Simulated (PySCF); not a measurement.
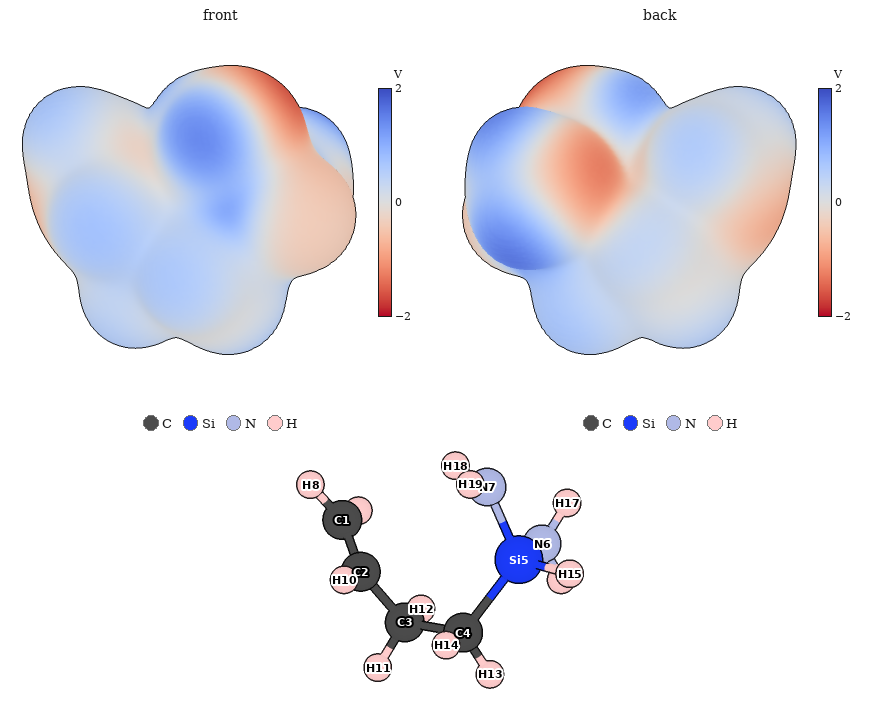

*C$_{4}$H$_{12}$N$_{2}$Si (SMILES C=CCC[SiH](N)N). The electrostatic potential painted on the density surface at 0.002 e/bohr³, seen from the front and from behind; the colour scale runs from red (negative) to blue (positive). The bare structure is drawn below in the same view.*

Geometry: GFN2-xTB.

These are results of B3LYP/def2-SVPD, SCF density, gas phase in PySCF 2.14.0, not measurements.

The calculation's input:

```
{"job": {"kind": "uv", "xc": "B3LYP", "basis": "def2-SVPD", "nstates": 8, "ntriplets": 3}, "charge": 0, "multiplicity": 1}
C      2.081817     0.289509     1.215891
C      1.636486     0.737799     0.057146
C      1.147446    -0.123156    -1.059936
C     -0.273619     0.259527    -1.484222
Si    -1.590042    -0.052836    -0.136296
N     -1.475468    -1.733186     0.241470
N     -1.393543     0.706145     1.402550
H      2.425857     0.950997     1.993928
H      2.123028    -0.765197     1.433997
H      1.601026     1.803626    -0.136396
H      1.824309    -0.001629    -1.914217
H      1.170816    -1.170376    -0.755898
H     -0.527252    -0.299045    -2.386398
H     -0.284456     1.313786    -1.767747
H     -2.882092     0.456899    -0.625879
H     -1.529272    -2.398392    -0.512187
H     -2.012175    -2.063917     1.026753
H     -0.620764     0.387183     1.966169
H     -1.431905     1.711514     1.433811
```

Launched as:

```sh
OMP_NUM_THREADS=1 python probes_run.py task.json out
```

Where is the surface potential most negative and most positive?

Answer. The most negative region (about −1.5 V) lies over N7, the most positive (about +1.5 V) over H16. N7 is a likely acceptor of a hydrogen bond.

Time and hardware: the TDDFT B3LYP/def2-SVPD run behind this (19 atoms in its input) needed 1.7 min of wall time on one thread of Arm Neoverse N1, with a peak memory of 1 GiB. The host was shared with other jobs, which can slow a run.
